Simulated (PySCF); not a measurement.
## Electronic structure of C₅H₆N₂Si in real space

Input

```
{"job": {"kind": "nmr", "xc": "PBE0", "basis": "pcSseg-1"}, "charge": 0, "multiplicity": 1}
C     -3.183402    -1.684116     0.786157
C     -2.063129    -0.870841     0.389990
C     -1.129241    -0.188449     0.048651
C     -0.037554     0.610222    -0.346805
N      0.980857     0.751921     0.382800
Si     2.459261     1.597204     0.276435
C      3.715403     0.218267     0.393680
N      4.513545    -0.600128     0.457997
H     -3.351483    -2.466739     0.046526
H     -2.990575    -2.143459     1.754669
H     -4.080841    -1.069354     0.854353
H     -0.157826     1.090570    -1.328892
H      2.798524     2.342922    -0.943823
H      2.525783     2.411507     1.486120
```

Launched as:

```sh
OMP_NUM_THREADS=1 python probes_run.py task.json out
```

Geometry: GFN2-xTB.

The calculation used PBE0/pcSseg-1, SCF density, gas phase, non-relativistic in PySCF 2.14.0.

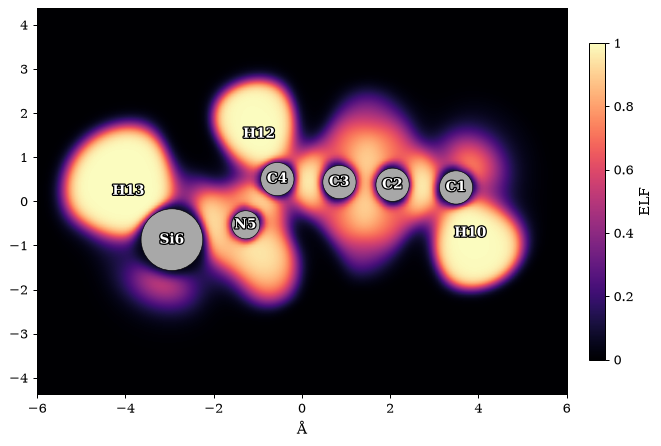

Figure 1. ELF on the plane of atoms N5, Si6 and H13. Grey discs cover the atomic cores.

Question: Describe what can be read from this map.

Answer:
- The plane passes through C, N, Si and H nuclei.
- C–C (1.21 Å): the ELF peaks at about 0.85 between the atoms; a multiple bond.
- Si–N (1.71 Å): the ELF peaks at about 0.90 between the atoms: a shared but strongly polarised pair.
- C–H (1.09 Å): the ELF climbs to about 1 towards the hydrogen, as it does in any bond to H (a covalent bond by its length).
- C–N (1.26 Å): the ELF peaks at about 0.90 between the atoms; a multiple bond.
- Si–H (1.47 Å): the ELF climbs to about 1 towards the hydrogen.
- The ELF also peaks beside N5, away from the bonds: lone-pair regions.

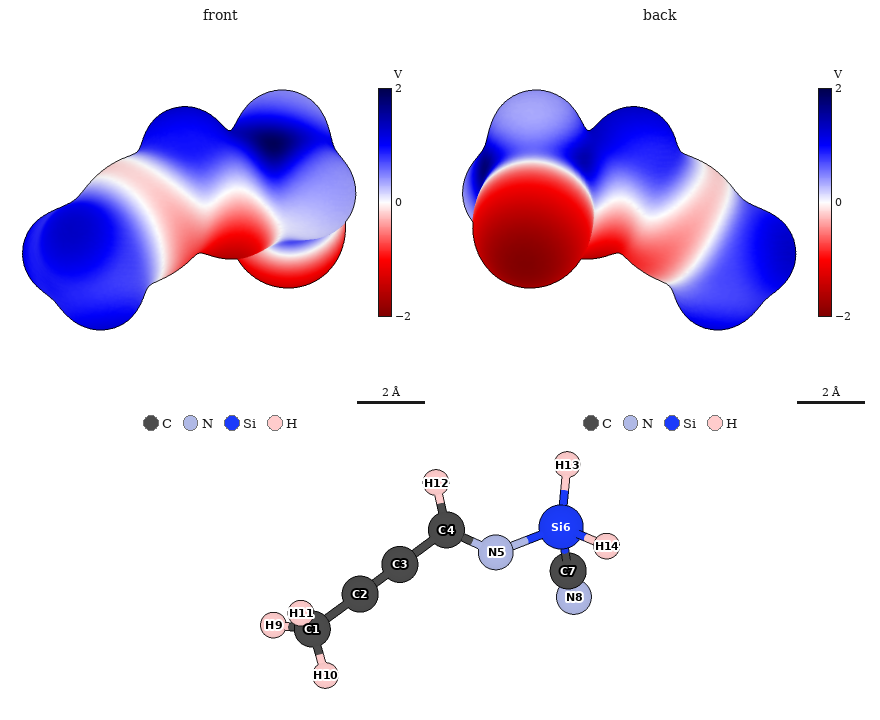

Figure 2. The electrostatic potential painted on the density surface at 0.002 e/bohr³, seen from the front and from behind; red is negative and blue positive. The bare structure is drawn below in the same view.

Question: Which sites attract a positive test charge, and which a negative one?

Answer: A positive charge is drawn to the negative regions and a negative charge to the positive ones. The most negative region (about −1.9 V, or −44 kcal/mol for a unit charge) lies over N8, the most positive (about +1.7 V, or +39 kcal/mol for a unit charge) over Si6. N8 is a likely acceptor of a hydrogen bond.

Question: How polar is the molecule by this calculation?

Answer: Its dipole moment is 5.73 D.

Timing: the PBE0/pcSseg-1 NMR shielding run behind this (14 atoms in its input) took 51 s of wall time on one thread of Arm Neoverse N1, with a peak memory of 0.74 GiB. The host was shared, so the time is rough.
